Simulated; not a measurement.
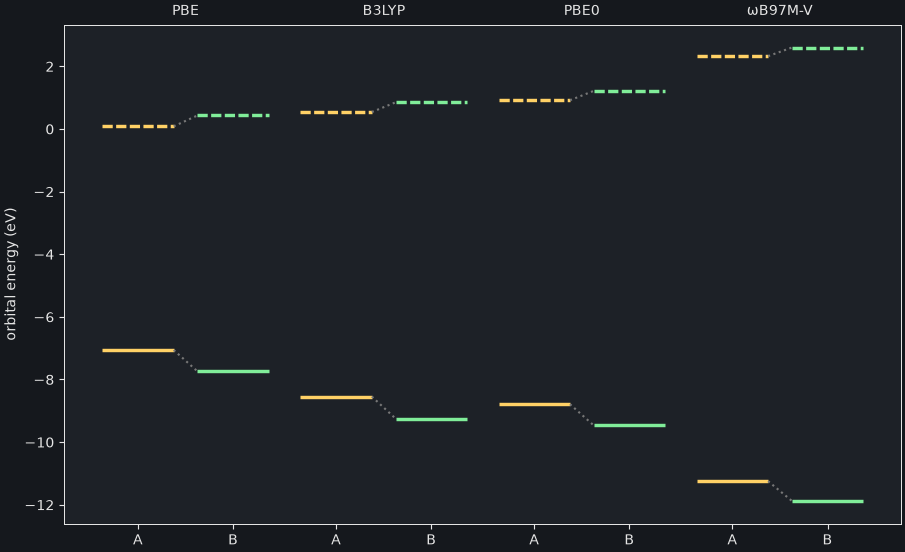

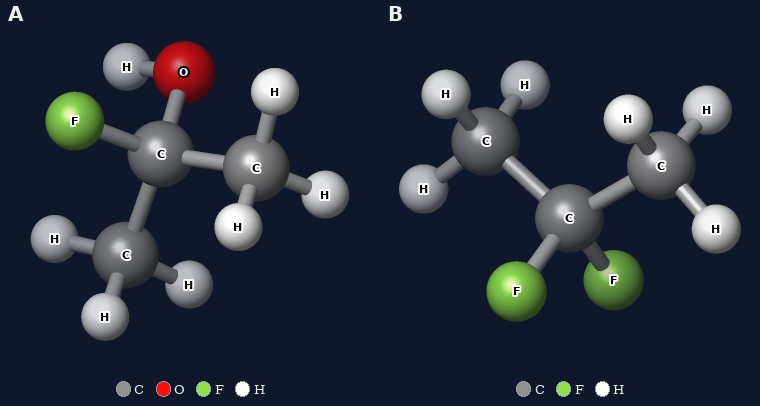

One change: A, C₃H₇FO (SMILES CC(C)(O)F), becomes B, C₃H₆F₂ (SMILES CC(C)(F)F). OH on C is replaced by F. HOMO (solid) and LUMO (dashed) computed in def2-TZVPP at PBE0-D4/def2-TZVP geometries, both minima by their frequencies, gas phase. Empty levels above zero depend strongly on the basis.

What does the change do to HOMO and LUMO?

PBE: the HOMO falls by 0.68 eV, the LUMO rises by 0.35 eV, and the separation goes from 7.14 to 8.17 eV. B3LYP: the HOMO falls by 0.70 eV, the LUMO rises by 0.31 eV, and the separation goes from 9.09 to 10.10 eV. PBE0: the HOMO falls by 0.68 eV, the LUMO rises by 0.30 eV, and the separation goes from 9.71 to 10.68 eV. ωB97M-V: the HOMO falls by 0.63 eV, the LUMO rises by 0.27 eV, and the separation goes from 13.57 to 14.48 eV.

Do the functionals agree on the effect?

They agree on the direction for both levels; the HOMO shift lies between −0.70 and −0.63 eV and the LUMO shift between 0.27 and 0.35 eV, while the separations themselves differ by up to 6.4 eV between functionals.
